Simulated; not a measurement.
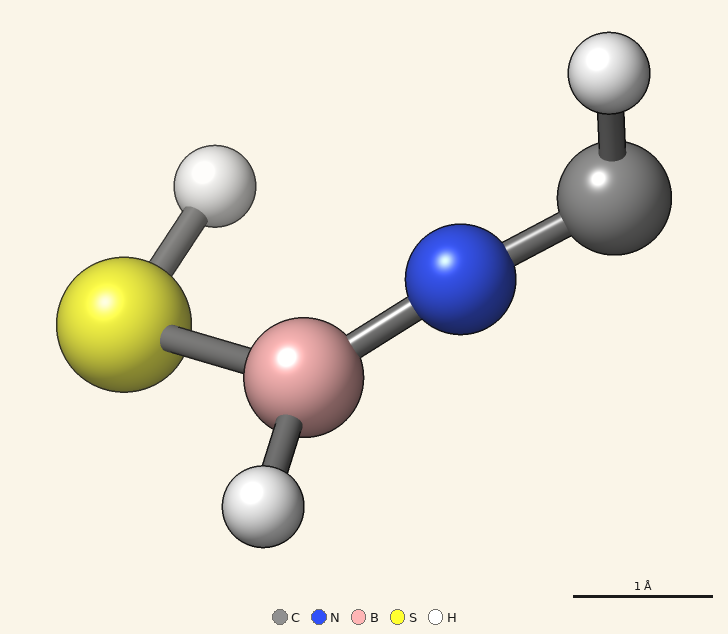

Every bond is drawn as one stick, whatever its order.

State: charge −1, singlet. The computed structure is the end point of a PBE0-D4/def2-TZVPD optimisation. No frequency run is at hand to confirm it as a minimum.

Description:

It has 7 atoms: 1 carbon, 3 hydrogen, 1 boron, 1 nitrogen and 1 sulfur (CH₃BNS⁻). This geometry has C1 symmetry. Coordination: 1 C bent; 1 N linear; 1 B trigonal planar; 1 S bent.

A run of the PBE0-D4/def2-TZVPD calculation behind this (7 atoms in its input) needed 34 s (wall time) on 2 threads of Arm Neoverse V2. The host was shared, and the program was a development build.
